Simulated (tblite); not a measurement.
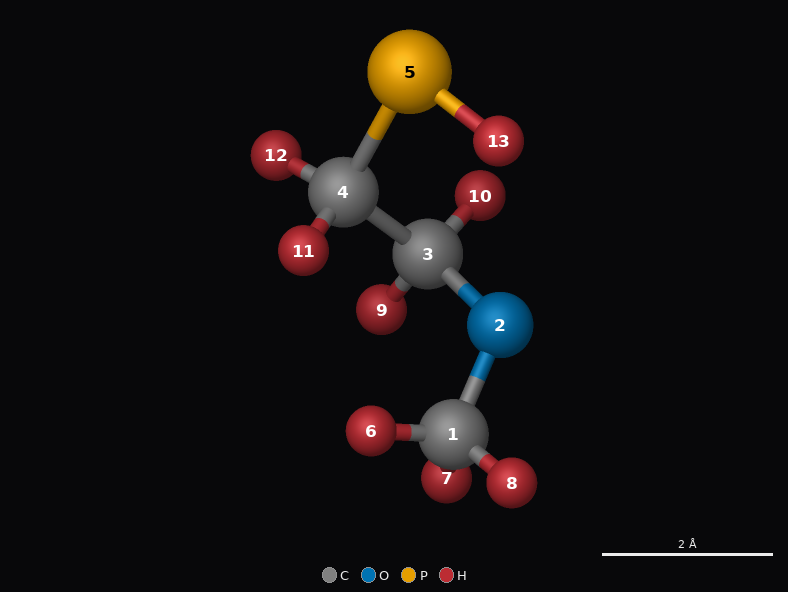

Atoms carry their numbers in the input. State: charge −1, singlet. Geometry: a distorted geometry made from a computed force field or distance geometry start structure, not a minimum.

List the bonds and their lengths.

| bond | length (Å) | order |
| --- | --- | --- |
| C1–O2 | 1.413 | single |
| C1–H6 | 1.085 | single |
| C1–H7 | 1.096 | single |
| C1–H8 | 1.096 | single |
| O2–C3 | 1.451 | single |
| C3–C4 | 1.519 | single |
| C3–H9 | 1.098 | single |
| C3–H10 | 1.100 | single |
| C4–P5 | 1.883 | single |
| C4–H11 | 1.090 | single |
| C4–H12 | 1.107 | single |
| P5–H13 | 1.428 | single |

Run time: the GFN2-xTB geometry optimisation behind this (13 atoms in its input) needed 0.45 s on one thread of Arm Neoverse V1, with a peak memory of 0.23 GiB. The host was shared with other jobs.
